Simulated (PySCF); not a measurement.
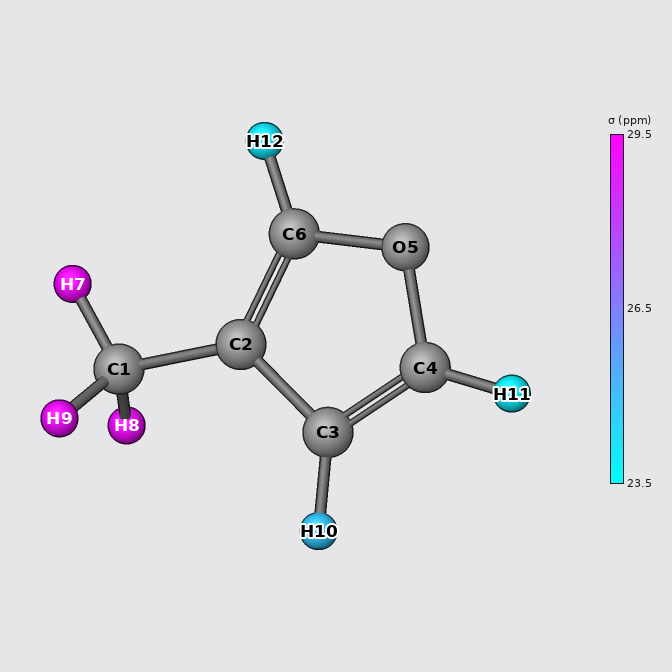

Atoms are coloured by their isotropic NMR shieldings (H only, the others grey). Computed geometry: PBE0-D3(BJ)/def2-SVP optimisation. No frequency run is at hand to confirm it as a minimum. Method: GIAO ωB97X-D/pcSseg-1 NMR shielding, non-relativistic, IEF-PCM chloroform (PySCF 2.14.0).

Give the isotropic NMR shieldings of the H atoms atom by atom.

| atom | σ (ppm) |
| --- | --- |
| H7 | 29.24 |
| H8 | 29.18 |
| H9 | 29.18 |
| H10 | 24.75 |
| H11 | 23.88 |
| H12 | 24.01 |

Run time: the wB97X-D/pcSseg-1 NMR shielding run behind this (12 atoms in its input) needed 12 s of wall time on one thread of Arm Neoverse V1, with a peak memory of 0.77 GiB. The host was shared, so the time is rough.
